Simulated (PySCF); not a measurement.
## Excited-state calculation, with input and output: CH$_{5}$FGe

CH$_{5}$FGe, SMILES F[CH2][GeH3], computed with TDDFT PBE0/def2-SVPD, vertical, gas phase, core orbitals frozen in the response (PySCF 2.14.0).

The geometry comes from this level: GFN2-xTB, MD frame at 250 fs, 600 K. It belongs to a series of runs on one base structure; here: MD frame at 250 fs, 600 K.

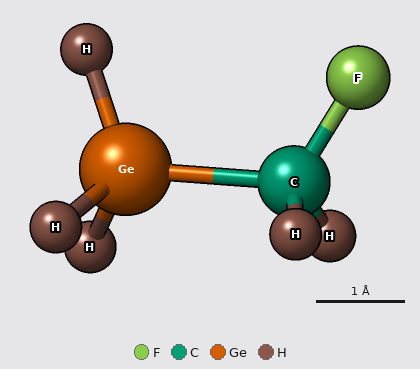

*The input geometry (ball-and-stick view, seen at a tilt). Sticks mark near contacts.*

Bond lengths as drawn: C–F 1.40 Å, C–Ge 1.96 Å, C–H 1.05 to 1.08 Å and Ge–H 1.46 to 1.55 Å.

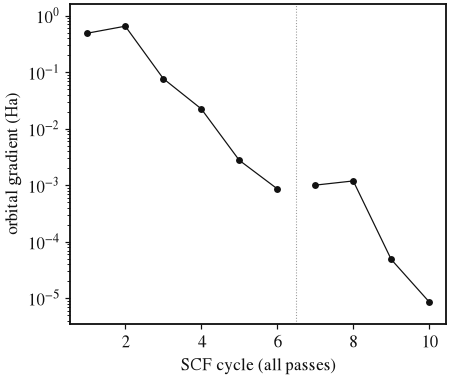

*Convergence of the self-consistent field: orbital gradient against the SCF cycle. The dotted line marks the change from a coarse to the final integration grid.*

The first 6 cycles use a coarse grid, the final grid takes over at cycle 7, and the field converges after 10 cycles in all.

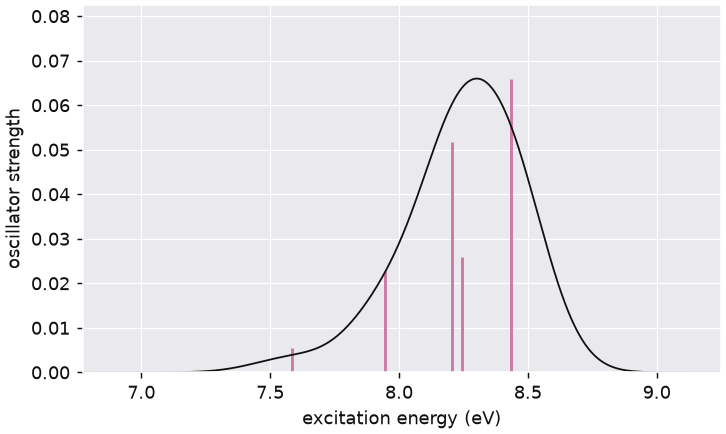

*Computed excitations as sticks (degenerate states added up, dark ones marked on the axis), with a Gaussian envelope of 0.35 eV full width at half maximum, scaled to the tallest.*

Of the 5 states the lowest lies at 7.58 eV (f = 0.005); the strongest line is at 8.44 eV, or 147 nm (f = 0.066).

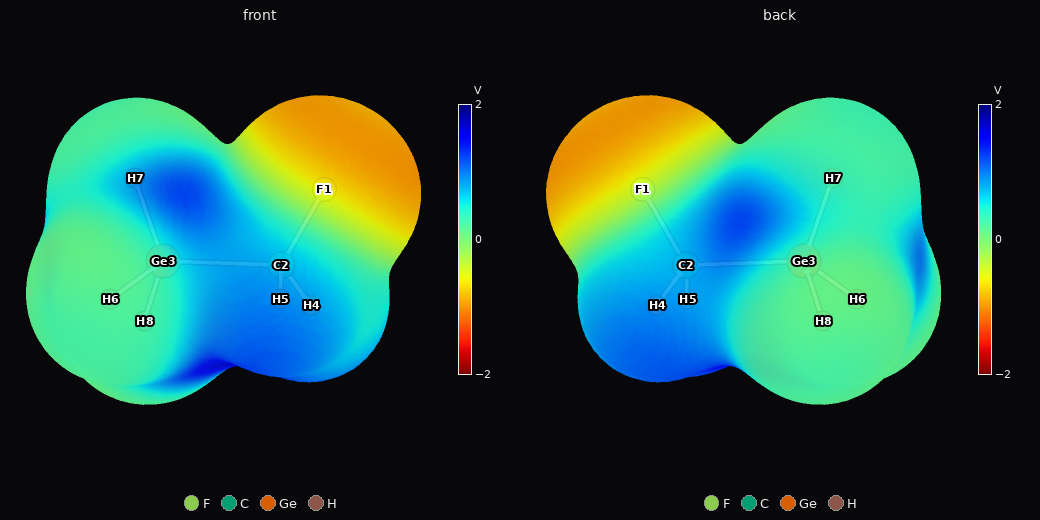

*The electrostatic potential painted on the density surface at 0.002 e/bohr³, seen at a tilt and from behind; the colour scale runs from red (negative) to blue (positive).*

A positive charge is drawn to the negative regions and a negative charge to the positive ones. Its dipole moment is 1.44 D.

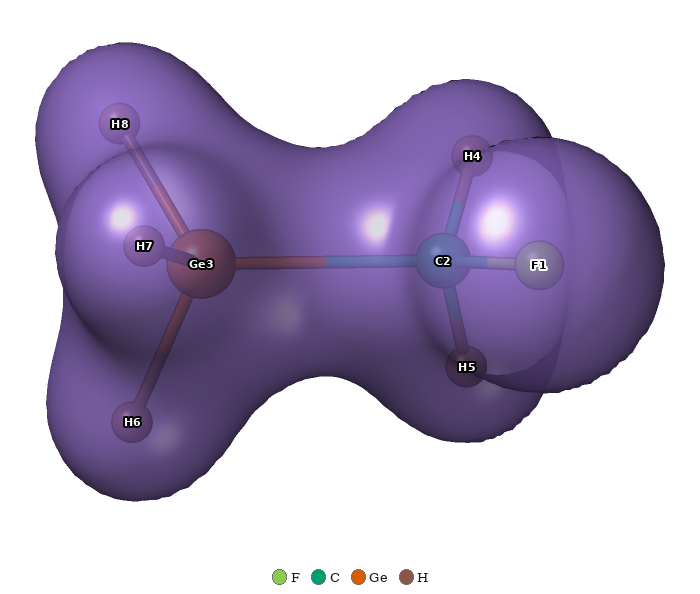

*Isosurface of the electron density at 0.2 e/Å³ (purple), seen from the side.*

At this value the surface is in one piece. On the grid the lowest density along these lines, outside the cores, is 1.5 e/Å³ (C–F, 1.40 Å), 0.88 e/Å³ (C–Ge, 1.96 Å), 2 e/Å³ (C–H, 1.05 Å) and 1 e/Å³ (Ge–H, 1.46 Å).

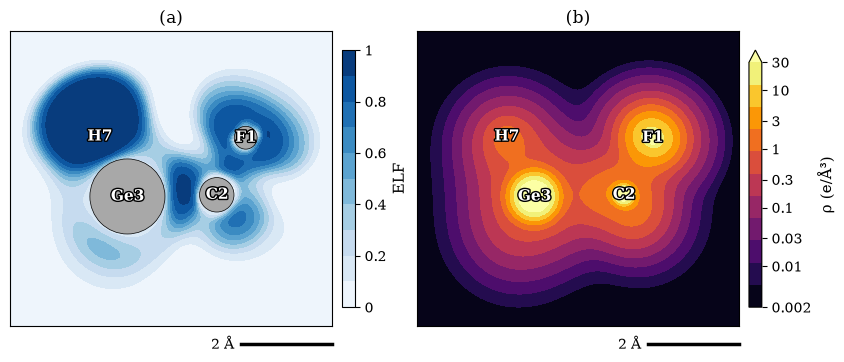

*(a) ELF; (b) electron density on the plane of atoms F1, C2 and Ge3. Grey discs, where drawn, cover atomic cores.*

The section cuts through F, C, Ge and H sites. C–F (1.40 Å): ρ at the midpoint is about 1.9 e/Å³, with its minimum of 1.5 e/Å³ about 0.5 Å from C; the ELF peaks at about 0.85 between the atoms (a polar covalent bond).

These pictures come from the run below.

Input file:
```
{"job": {"kind": "uv", "xc": "PBE0", "basis": "def2-SVPD", "nstates": 5, "ntriplets": 0}, "charge": 0, "multiplicity": 1}
F     -1.571500     0.444600    -0.060000
C     -0.674300    -0.597800     0.201100
Ge     1.182100    -0.373100    -0.370000
H     -0.645700    -0.834600     1.228200
H     -0.964000    -1.508400    -0.294500
H      1.528200    -1.474200    -1.407100
H      1.492000     0.971200    -0.851400
H      2.165200    -0.692900     0.779900
```

The first line tells a small driver script what to run in PySCF; the rest is the geometry in Å.

Run as:
```bash
OMP_NUM_THREADS=1 python <driver script> task.json out
```

Output:
```
coarse grid: 30256 points
cycle   1  E = -2217.1234818880  dE = -5.428e-01  |g| = 4.893e-01  |ddm| = 2.968e+00
cycle   2  E = -2217.0962107813  dE =  2.727e-02  |g| = 6.514e-01  |ddm| = 7.611e-01
cycle   3  E = -2217.1551466538  dE = -5.894e-02  |g| = 7.711e-02  |ddm| = 4.765e-01
cycle   4  E = -2217.1559719237  dE = -8.253e-04  |g| = 2.248e-02  |ddm| = 6.325e-02
cycle   5  E = -2217.1560353073  dE = -6.338e-05  |g| = 2.772e-03  |ddm| = 1.692e-02
cycle   6  E = -2217.1560365411  dE = -1.234e-06  |g| = 8.665e-04  |ddm| = 4.771e-03
final grid: 62712 points
cycle   7  E = -2217.1560425007  dE =  5.733e-08  |g| = 1.007e-03  |ddm| = 2.753e-03
cycle   8  E = -2217.1560423949  dE =  1.057e-07  |g| = 1.194e-03  |ddm| = 2.463e-03
cycle   9  E = -2217.1560427656  dE = -3.707e-07  |g| = 4.887e-05  |ddm| = 1.337e-03
cycle  10  E = -2217.1560427659  dE = -3.015e-10  |g| = 8.656e-06  |ddm| = 3.348e-05
converged SCF energy = -2217.1560427659

Static polarisability (au): isotropic 45.846, principal 42.475 43.618 51.446

Singlet excitations
state   eV       nm        f      main configurations
  1   7.5844    163.5   0.00539   H->L 0.68, H->L+1 0.20, H->L+2 0.09
  2   7.9460    156.0   0.02277   H->L+1 0.71, H->L 0.25
  3   8.2065    151.1   0.05181   H-1->L 0.73, H->L+3 0.12, H-1->L+1 0.09
  4   8.2429    150.4   0.02591   H-1->L+1 0.79, H-1->L 0.12
  5   8.4362    147.0   0.06598   H->L+3 0.65, H->L+2 0.14
```

Summary:

```tsv
quantity	value
outcome	converged
total energy	−2217.156043 hartree
HOMO	−8.76 eV
LUMO	0.25 eV
dipole moment	1.44 D
mean polarisability	45.85 a.u.
lowest excitation	7.58 eV
hardware	1 CPU thread, shared host
wall time	23 s
peak memory	0.53 GiB
```

Notes:

Spin–orbit coupling is left out, which matters for the heavy atoms.

Hardware: one thread of Intel Xeon at 2.5 GHz. The machine was shared with other jobs.
